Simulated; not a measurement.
# C3H3NO: geometry optimisation from a Python script

The task is a geometry optimisation, for C3H3NO. SMILES: C=CN=C=O.

All numbers are computed with an electronic-structure code, driven from Python. Level of theory: B3LYP/cc-pVDZ.

### Step 1. Starting point

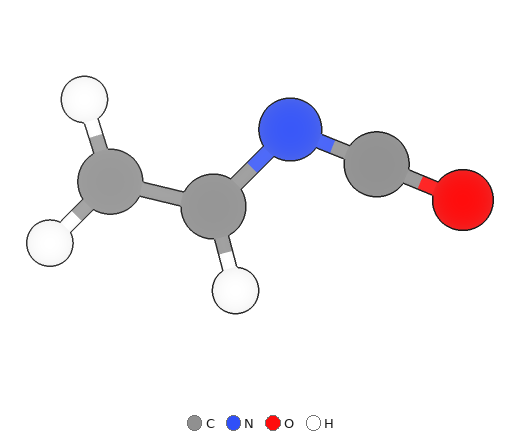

The starting structure, viewed from a chosen angle; carbon grey, nitrogen blue, oxygen red, hydrogen white.

Input file c3h3no.xyz:

```xyz
8

C    -1.44690    0.23190   -0.24640
C    -0.21210   -0.05800    0.17750
N     0.88640    0.18310   -0.60430
C     1.89470   -0.12660   -0.08850
O     2.89900   -0.44030    0.43720
H    -1.61530    0.66830   -1.22590
H    -2.31200    0.03810    0.37820
H    -0.09390   -0.49650    1.17200
```

### Step 2. The script

c3h3no_opt.py reads:

```python
import itertools
import warnings

import dft
from ase.data import atomic_numbers, covalent_radii
import numpy as np

warnings.simplefilter("ignore", dft.DeckWarning)

geometry = dft.Crystal.molecule_from_extxyz("c3h3no.xyz")

job = (
    geometry.calculation()
    .basis(gaussian="cc-pVDZ")
    .functional("b3lyp")
)
symbols = [site.symbol for site in geometry.cartesian_sites]
start = np.array([site.position_ang for site in geometry.cartesian_sites], dtype=float)
def progress(event):
    if event["event"] == "relax_step":
        row = event["data"]
        print(f"step {row['step']:3d}  E = {row['lagrangian_ev']:.6f} eV  largest force component {row['allowed_force_max_ev_ang']:.4f} eV/A")


report = job.relax(force_tolerance=0.01).session().plan().execute(on_event=progress).report
end = np.array(report["positions_ang"])

for key in ("converged", "free_energy_ev", "reference_energy_ev", "n_frozen", "n_occupied", "n_virtual"):
    print(f"{key:22s} {report[key]}")

radius = [covalent_radii[atomic_numbers[s]] for s in symbols]
span = lambda where, i, j: np.linalg.norm(where[i] - where[j])
bonded = [(i, j) for i, j in itertools.combinations(range(len(symbols)), 2) if min(span(start, i, j), span(end, i, j)) < 1.2 * (radius[i] + radius[j])]
print("pair        before    after (A)")
for i, j in bonded:
    print(f"{symbols[i]}{i}-{symbols[j]}{j}".ljust(10), f"{span(start, i, j):8.4f} {span(end, i, j):8.4f}")
```

### Step 3. The input behind the calls

The engine receives this input:

```yaml
crystal:
  periodic: [false, false, false]
  atoms:
    - { symbol: C, position_ang: [-1.4469, 0.2319, -0.2464] }
    - { symbol: C, position_ang: [-0.2121, -0.058, 0.1775] }
    - { symbol: "N", position_ang: [0.8864, 0.1831, -0.6043] }
    - { symbol: C, position_ang: [1.8947, -0.1266, -0.0885] }
    - { symbol: O, position_ang: [2.899, -0.4403, 0.4372] }
    - { symbol: H, position_ang: [-1.6153, 0.6683, -1.2259] }
    - { symbol: H, position_ang: [-2.312, 0.0381, 0.3782] }
    - { symbol: H, position_ang: [-0.0939, -0.4965, 1.172] }
basis:
  gaussian:
    orbitals: cc-pVDZ
hamiltonian:
  xc: b3lyp
relax:
  f_tol: 0.01
```

### Step 4. Launch

Launch:

```bash
$ python c3h3no_opt.py
```

Log:

```text
step   1  E = -6695.991847 eV  largest force component 6.0144 eV/A
step   2  E = -6696.303270 eV  largest force component 1.3104 eV/A
step   3  E = -6696.375878 eV  largest force component 0.6820 eV/A
step   4  E = -6696.422393 eV  largest force component 0.6982 eV/A
step   5  E = -6696.451657 eV  largest force component 0.6530 eV/A
step   6  E = -6696.466893 eV  largest force component 0.3908 eV/A
step   7  E = -6696.469033 eV  largest force component 0.1003 eV/A
step   8  E = -6696.469783 eV  largest force component 0.0977 eV/A
step   9  E = -6696.469948 eV  largest force component 0.0572 eV/A
step  10  E = -6696.470273 eV  largest force component 0.0315 eV/A
step  11  E = -6696.470282 eV  largest force component 0.0058 eV/A
converged              True
free_energy_ev         -6696.470479294987
reference_energy_ev    -6696.470479294987
n_frozen               0
n_occupied             [18, 18]
n_virtual              [67, 67]
pair        before    after (A)
C0-C1        1.3373   1.3370
C0-H5        1.0855   1.0915
C0-H6        1.0845   1.0903
C1-N2        1.3697   1.3959
C1-H7        1.0933   1.0954
N2-C3        1.1742   1.2144
C3-O4        1.1762   1.1749
```

Run time: 20 s. Hardware: 1 thread of Intel Xeon 6975P-C (Granite Rapids), shared host; peak memory 0.24 GiB.

Lines on the test bed's own set-up are left out of the output.

### Step 5. Size and end state of the run

The report of the run holds:

```csv
item,value
SCF cycles in all,104
orbitals,85
total energy (eV),-6696.47048
```

### Step 6. The relaxation, step by step

The steps of the relaxation:

| step | E - E(step 1) (eV) | largest force component (eV/Å) |
| --- | --- | --- |
| 1 | 0.0000 | 6.0144 |
| 2 | -0.3114 | 1.3104 |
| 3 | -0.3840 | 0.6820 |
| 4 | -0.4305 | 0.6982 |
| 5 | -0.4598 | 0.6530 |
| 6 | -0.4750 | 0.3908 |
| 7 | -0.4772 | 0.1003 |
| 8 | -0.4779 | 0.0977 |
| 9 | -0.4781 | 0.0572 |
| 10 | -0.4784 | 0.0315 |
| 11 | -0.4784 | 0.0058 |

Step 1 is the start.

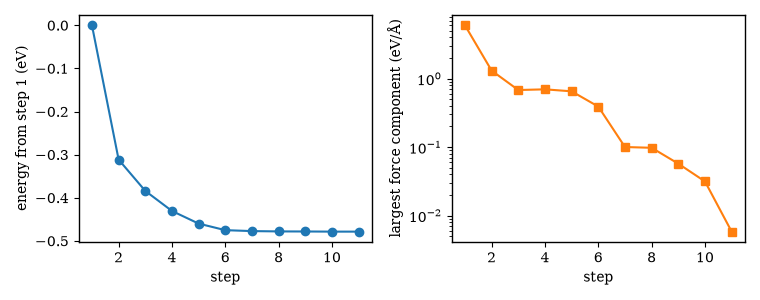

Energy and largest force along the relaxation.

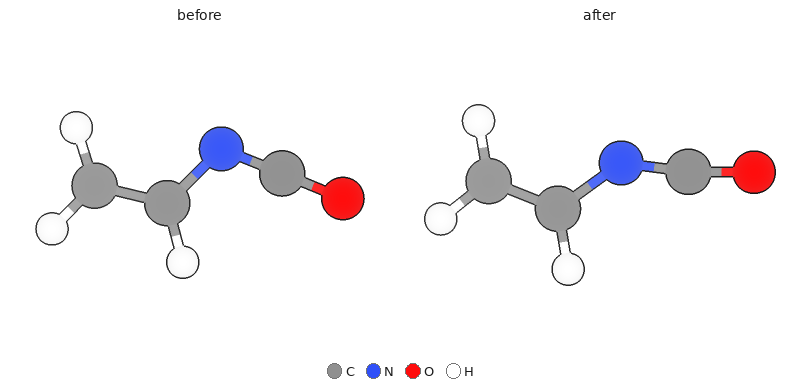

Before and after, at one scale.

Before: Bond lengths: C1–C2 1.337 Å, C2–N3 1.370 Å, N3–C4 1.174 Å, C4–O5 1.176 Å, C1–H6 1.085 Å, C1–H7 1.084 Å, C2–H8 1.093 Å. Angles: C1–C2–N3 121.4°, C1–C2–H8 118.4°, N3–C2–H8 120.2°, C2–C1–H6 121.1°, C2–C1–H7 121.0°, H6–C1–H7 117.9°, C2–N3–C4 113.1°, N3–C4–O5 179.5°.

After: Bond lengths: C1–C2 1.337 Å, C2–N3 1.396 Å, N3–C4 1.214 Å, C4–O5 1.175 Å, C1–H6 1.092 Å, C1–H7 1.090 Å, C2–H8 1.095 Å. Angles: C1–C2–N3 122.4°, C1–C2–H8 121.4°, N3–C2–H8 116.2°, C2–C1–H6 121.3°, C2–C1–H7 119.9°, H6–C1–H7 118.8°, C2–N3–C4 136.7°, N3–C4–O5 172.9°.

### Step 7. Results

| quantity | value |
| --- | --- |
| total energy | -6696.4705 eV |
| dipole moment | 1.85 D |
| moves of the relaxation | 10 |
| energy gained | 0.478 eV |
| last largest force component | 0.0058 eV/Å |

What this shows: The relaxation took 10 moves; the largest shift is 0.488 Å, of atom 5 (O). Caveats:
- The end point is the stationary point reached from this start; no frequency run checks that it is a minimum, and the basis set is modest.
- b3lyp holds the VWN-RPA fit, as in Gaussian; the form of ORCA and Turbomole is b3lyp5.
